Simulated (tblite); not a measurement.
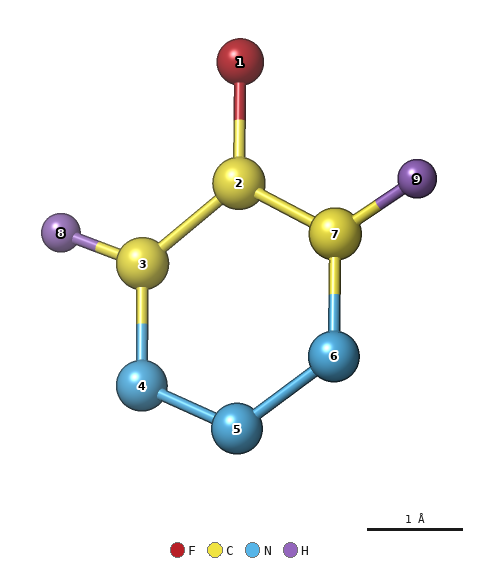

C3H2FN3, before the relaxation. The picture is a ball-and-stick view, seen at a tilt.

These are results of GFN2-xTB geometry optimisation, gas phase (tblite 0.8.0), not measurements.

```xyz
9

F     0.3163    2.0762    0.5730
C     0.1128    0.8012    0.2384
C    -1.1136    0.2374    0.1834
N    -1.3135   -1.0432   -0.1568
N    -0.2688   -1.8042   -0.4047
N     0.9536   -1.3328   -0.3682
C     1.1523   -0.0377   -0.0414
H    -2.0110    0.8187    0.3916
H     2.1855    0.2905   -0.0132
```

### Predict the outcome.

The atom that moves furthest after the best rigid fit is H8 (0.042 Å). By element the largest moves are H 0.042 Å, C 0.038 Å, N 0.036 Å, F 0.004 Å. Among the contacts that change: C2–C3 1.351 → 1.389 Å, N4–N5 1.316 → 1.288 Å, N6–C7 1.350 → 1.325 Å, C2–C7 1.365 → 1.389 Å. Bond angles that change, for instance: C2–C3–N4 123.0° → 119.6°, C2–C7–N6 121.8° → 119.6°. Over 12 geometry steps the energy falls by 0.141 eV.

The structure at the end:

```xyz
9

F     0.3133    2.0754    0.5699
C     0.1209    0.7952    0.2457
C    -1.1511    0.2400    0.1809
N    -1.2914   -1.0358   -0.1469
N    -0.2646   -1.7689   -0.4047
N     0.9405   -1.3168   -0.3609
C     1.1820   -0.0534   -0.0444
H    -2.0496    0.8033    0.3874
H     2.2136    0.2670   -0.0249
```

The GFN2-xTB geometry optimisation behind this (9 atoms in its input) took 0.03 s of wall time on one thread of AMD EPYC 9R14, with a peak memory of 0.18 GiB. The host was shared with other jobs, which can slow a run.
